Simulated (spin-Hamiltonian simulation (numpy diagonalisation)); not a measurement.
# What a higher frequency does to the EPR of a nitrogen-centred radical

Powder spectra of a nitrogen-centred radical, simulated with one spin Hamiltonian at three microwave frequencies and drawn against g in place of the field. Parameters: spin S = 1/2; g = 2.0085, 2.0051 and 2.0022 along x, y and z; A(¹⁴N) = 17.6, 18.5 and 113 MHz along x, y and z. The lines are 3 mT wide (peak to peak).

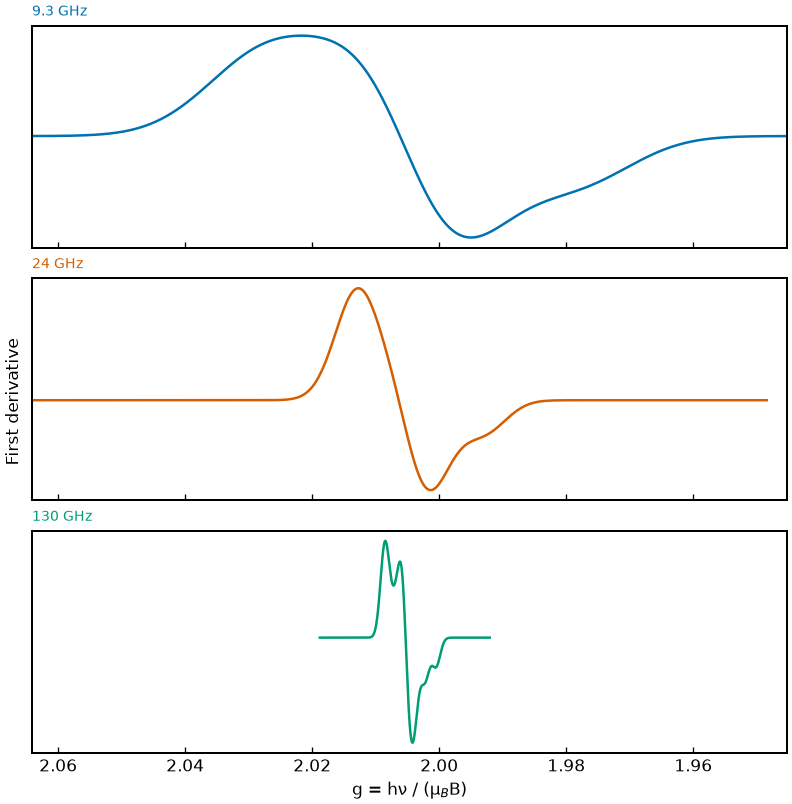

On this scale the two ends of the g tensor, 2.0085 and 2.0022, stay in place. In field they move apart in proportion to the frequency: 1.04 mT at 9.3 GHz and 14.6 mT at 130 GHz. The hyperfine splitting by ¹⁴N is about the same in field at each frequency, so on the g scale it shrinks as the frequency grows.
